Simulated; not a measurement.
# Calculations on SiH₃Cl and related structures

## 1. Relaxation

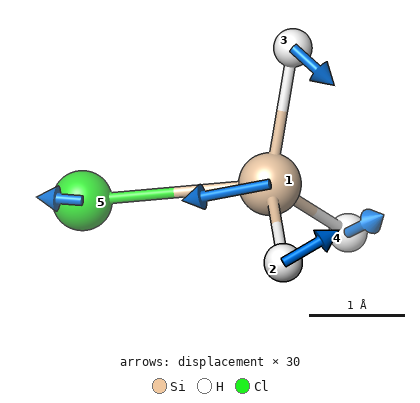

This is a relaxation of SiH3Cl. The starting structure is drawn; blue arrows show the displacements, 30 times their true length. The two geometries are superimposed by the best rigid fit.

A ball-and-stick model, seen at a tilt.

Theory: RKS PBE0-D4/def2-TZVP. Set-up: force threshold 0.005 eV/Å; at most 200 steps.

Question: Atoms of which element are displaced furthest, and by how much?

Answer: Silicon: up to 0.034 Å, against 0.023 Å for hydrogen.

Question: Describe the change and its energy.

Answer: After 3 geometry steps the energy has fallen by 0.30 kcal/mol. Largest force component: 0.55 eV/Å at the start, 0.0032 eV/Å at the end. Si1 moves most after the best rigid fit: 0.034 Å. By element the largest moves are Si 0.034 Å, H 0.023 Å, Cl 0.017 Å. Among the contacts that change: Si1–Cl5 2.070 → 2.053 Å. Bond angles that change, for instance: H2–Si1–Cl5 106.4° → 108.5°, H2–Si1–H3 112.5° → 110.4°.

## 2. Relaxation

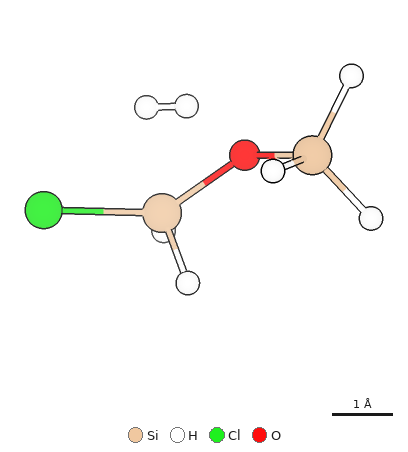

This is the input geometry for a relaxation of Si₂H₇OCl (started from a transition state, displaced along its imaginary mode). The picture is a ball-and-stick view, seen at a tilt.

Level of theory: RKS PBE0-D4/def2-TZVP.

The input:
```yaml
crystal:
  periodic: [false, false, false]
  atoms:
    - {symbol: Si, position_ang: [-0.447075, -0.484949, -1.206673]}
    - {symbol: H, position_ang: [1.360252, -0.873834, -1.256365]}
    - {symbol: H, position_ang: [-0.701172, -1.928140, -1.501197]}
    - {symbol: H, position_ang: [-1.698354, 0.142813, -0.843564]}
    - {symbol: Cl, position_ang: [-0.104464, 0.534800, -3.002861]}
    - {symbol: H, position_ang: [1.263664, -0.717718, -0.548234]}
    - {symbol: O, position_ang: [0.276659, -0.256070, 0.388485]}
    - {symbol: Si, position_ang: [0.057072, 0.695389, 1.707857]}
    - {symbol: H, position_ang: [-0.139314, 2.095489, 1.265146]}
    - {symbol: H, position_ang: [-1.135355, 0.200519, 2.433600]}
    - {symbol: H, position_ang: [1.267988, 0.591701, 2.563806]}
basis:
  gaussian: {orbitals: def2-TZVP}
hamiltonian: {xc: pbe0, dispersion: d4}
relax: {f_tol: 0.005, max_steps: 200}
```

Launched with:
```bash
dft run in.yaml --threads 4 --pin off --events-out ev --progress --plain --max-ram 9574MiB
```

### Where does the relaxation end?

The energy falls by 44.8 kcal/mol in 46 accepted moves (52 points after the start). The largest force component goes from 2.9 to 0.0028 eV/Å. The line search rejected the trial steps at points 12, 19, 22, 24, 39, 45 of the run, counted from 0. H4 moves most after the best rigid fit: 1.30 Å. Largest moves by element: H 1.30 Å, O 1.16 Å, Cl 0.76 Å, Si 0.71 Å. Among the contacts that change: H6–O7 1.437 → 3.489 Å, Si1–H6 1.848 → 3.656 Å, Si1–H2 1.849 → 3.411 Å, Si1–O7 1.767 → 1.617 Å. Bond angles that change, for instance: Cl5–Si1–O7 130.1° → 110.2°, H4–Si1–O7 94.1° → 109.1°, Si1–O7–Si8 138.3° → 150.2°. Among other motions, groups turn about Si1–O7 by about 125°, O7–Si8 by about 70°. The run took 120 s on 4 threads of Arm Neoverse V2, with other jobs on the host.

Step by step:

```csv
step,"E − E(0), kcal/mol","largest force component, eV/Å",note
0,0.00,2.9020,
1,-14.78,1.3119,
2,-27.07,1.5815,
3,-35.73,0.6894,
4,-39.17,0.5483,
5,-41.68,0.6455,
6,-42.84,0.2179,
7,-43.51,0.1536,
8,-43.66,0.4098,
9,-44.03,0.2787,
10,-44.13,0.2028,
12,-44.05,0.6260,rejected
14,-44.27,0.1250,
17,-44.37,0.1375,
19,-44.34,0.3891,rejected
21,-44.46,0.0954,
23,-44.48,0.0253,
25,-44.50,0.0155,
28,-44.57,0.1616,
30,-44.60,0.1253,
32,-44.63,0.0711,
34,-44.65,0.0791,
37,-44.70,0.1069,
39,-44.71,0.1333,rejected
41,-44.76,0.0337,
43,-44.78,0.0245,
45,-44.77,0.1599,rejected
48,-44.79,0.0069,
50,-44.80,0.0070,
52,-44.80,0.0028,
```

Final geometry:

```xyz
11

Si   -1.1426   -0.5616   -1.1113
H     2.2548   -0.2907   -0.9723
H    -0.4586   -1.8344   -1.4221
H    -2.5983   -0.6404   -1.3475
Cl   -0.3841    0.8665   -2.3774
H     2.4437   -0.7691   -0.4306
O    -0.8792   -0.1417    0.4274
Si    0.0006    0.6662    1.5525
H     0.7158    1.8029    0.9227
H    -0.9319    1.1663    2.5911
H     0.9797   -0.2640    2.1674
```

After the run, drawn alike:

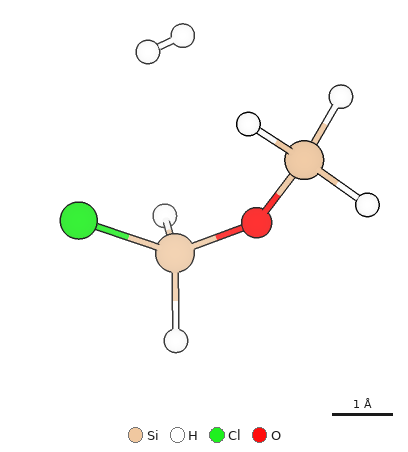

## 3. Reaction

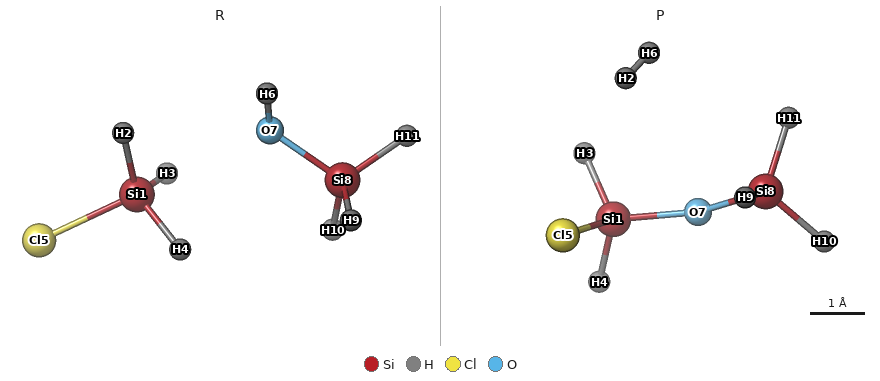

Reactant (R) and product (P) of one elementary step of Si₂H₇OCl. A ball-and-stick model, seen at a tilt.

Stationary points at PBE0-D4/def2-TZVP, single-point energies with CCSD(T)/CBS, BLYP-D4, RPA@PBE, wB97X-V, B2PLYP, r2SCAN0-D4 (def2-TZVPP where no basis is named). The energies are electronic, without zero-point or thermal terms, and both ends are the minima reached downhill from the saddle, with any fragments still in contact. CCSD(T)/CBS stands for a frozen-core estimate: MP2 correlation extrapolated from def2-TZVPP and def2-QZVPP, CCSD(T) minus MP2 from the smaller set.

R:
```xyz
11

Si   -0.4189   -0.4962   -1.8370
H     1.0337   -0.4706   -2.1131
H    -0.8200   -1.6607   -1.0222
H    -0.8968    0.7804   -1.2619
Cl   -1.3572   -0.6979   -3.6707
H     1.8437   -0.0753    0.5676
O     0.9003   -0.2175    0.6585
Si    0.1143    0.5478    1.9001
H     0.2000    2.0256    1.7611
H    -1.2939    0.1044    1.8049
H     0.6948    0.1599    3.2128
```

P:
```xyz
11

Si   -1.1288   -0.5774   -1.1173
H     2.2642   -0.2661   -0.9574
H    -0.4279   -1.8427   -1.4210
H    -2.5820   -0.6739   -1.3626
Cl   -0.3792    0.8569   -2.3817
H     2.4553   -0.7412   -0.4134
O    -0.8802   -0.1511    0.4222
Si   -0.0172    0.6694    1.5510
H     0.6886    1.8132    0.9233
H    -0.9621    1.1607    2.5826
H     0.9690   -0.2478    2.1741
```

> What is the transition state like, and how high is the barrier?

Counted by bonded pieces, R holds SiH₃Cl + SiH₄O and P holds H₂ + Si₂H₅ClO. From R over the saddle to P, bonds form: Si1–O7 (2.84 → 1.85 → 1.62 Å), H2–H6 (2.83 → 1.13 → 0.75 Å). Bonds break: Si1–H2 (1.48 → 1.69 → 3.41 Å), H6–O7 (0.96 → 1.13 → 3.49 Å). The saddle has one imaginary mode, 1253i cm⁻¹. With CCSD(T)/CBS the barrier is 38.2 kcal/mol from R and 60.2 kcal/mol from P, and P lies 22.1 kcal/mol below R.

```
      level  barrier from R (kcal/mol)  barrier from P (kcal/mol)  P less R (kcal/mol)
CCSD(T)/CBS                       38.2                       60.2                −22.1
    BLYP-D4                       34.9                       56.4                −21.6
    RPA@PBE                       39.6                       60.2                −20.6
    wB97X-V                       38.2                       59.1                −20.9
     B2PLYP                       38.5                       59.9                −21.4
 r2SCAN0-D4                       35.8                       57.4                −21.6
```

Against CCSD(T)/CBS, wB97X-V comes closest on the barrier from R (+0.0 kcal/mol) and BLYP-D4 misses most (−3.3 kcal/mol).

Saddle geometry:

```xyz
11

Si   -0.3827   -0.5400   -1.2978
H     1.2688   -0.8861   -1.3682
H    -0.7469   -1.9570   -1.5219
H    -1.6375    0.1338   -0.8473
Cl   -0.1267    0.5591   -3.0495
H     1.1955   -0.5926   -0.2842
O     0.3428   -0.2928    0.3888
Si    0.0701    0.6970    1.7201
H    -0.1340    2.0888    1.2593
H    -1.1272    0.1979    2.4317
H     1.2778    0.5920    2.5691
```

The saddle point in the same view, with dashed sticks for the bonds that form or break:

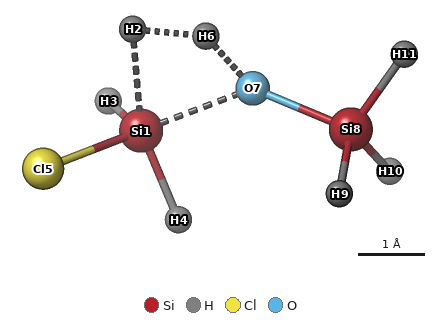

Limits of the set-up: the start holds two separate molecules, 2.8 Å apart at their closest, whose relative position is a soft coordinate.
